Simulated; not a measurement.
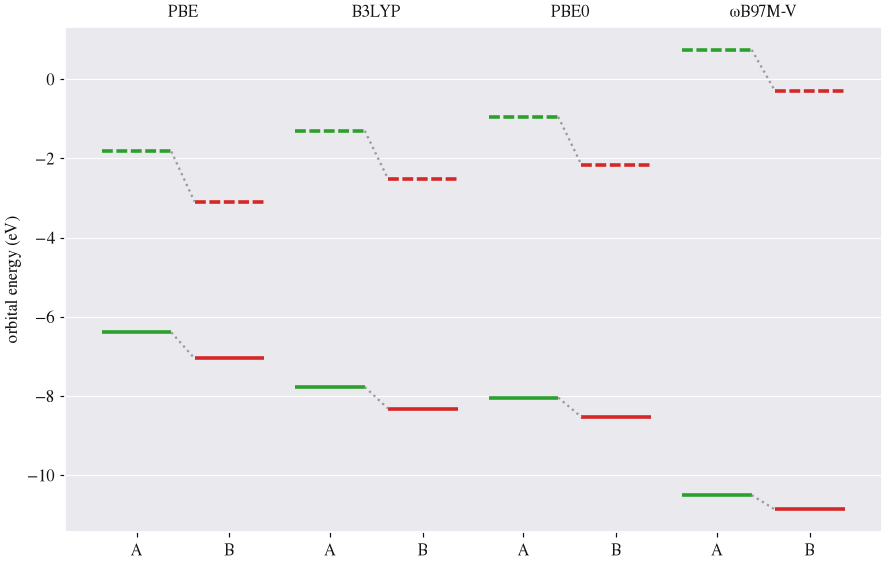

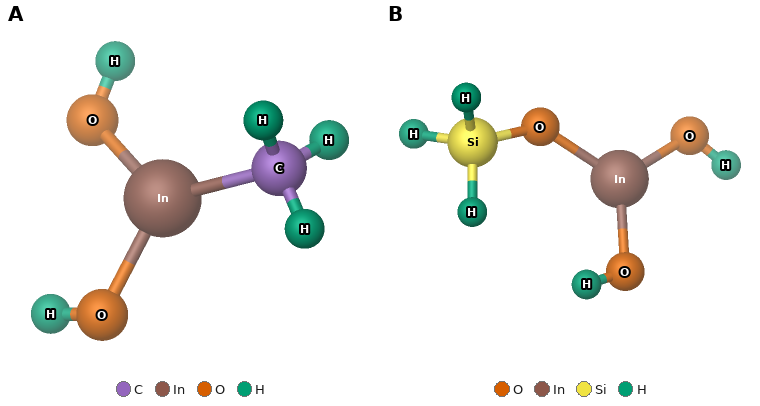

One change: A, CH₅InO₂ (SMILES [CH3][In]([OH])[OH]), becomes B, InSiH₅O₃ (SMILES [OH][In]([OH])[O][SiH3]). CH₃ on In is replaced by SiH₃O (bound through O). HOMO (solid) and LUMO (dashed) computed in def2-TZVPP at PBE0-D4/def2-TZVP geometries, both minima by their frequencies, gas phase. Empty levels above zero depend strongly on the basis.

**What does the change do to HOMO and LUMO?**

PBE: the HOMO falls by 0.66 eV, the LUMO falls by 1.27 eV, and the separation goes from 4.57 to 3.96 eV. B3LYP: the HOMO falls by 0.54 eV, the LUMO falls by 1.21 eV, and the separation goes from 6.47 to 5.80 eV. PBE0: the HOMO falls by 0.49 eV, the LUMO falls by 1.21 eV, and the separation goes from 7.09 to 6.37 eV. ωB97M-V: the HOMO falls by 0.36 eV, the LUMO falls by 1.04 eV, and the separation goes from 11.25 to 10.57 eV.

**Do the functionals agree on the effect?**

They agree on the direction for both levels; the HOMO shift lies between −0.66 and −0.36 eV and the LUMO shift between −1.27 and −1.04 eV, while the separations themselves differ by up to 6.7 eV between functionals.

Note: core potentials past krypton; spin-orbit coupling is left out, and with In it can shift these values; one conformer of each flexible molecule.
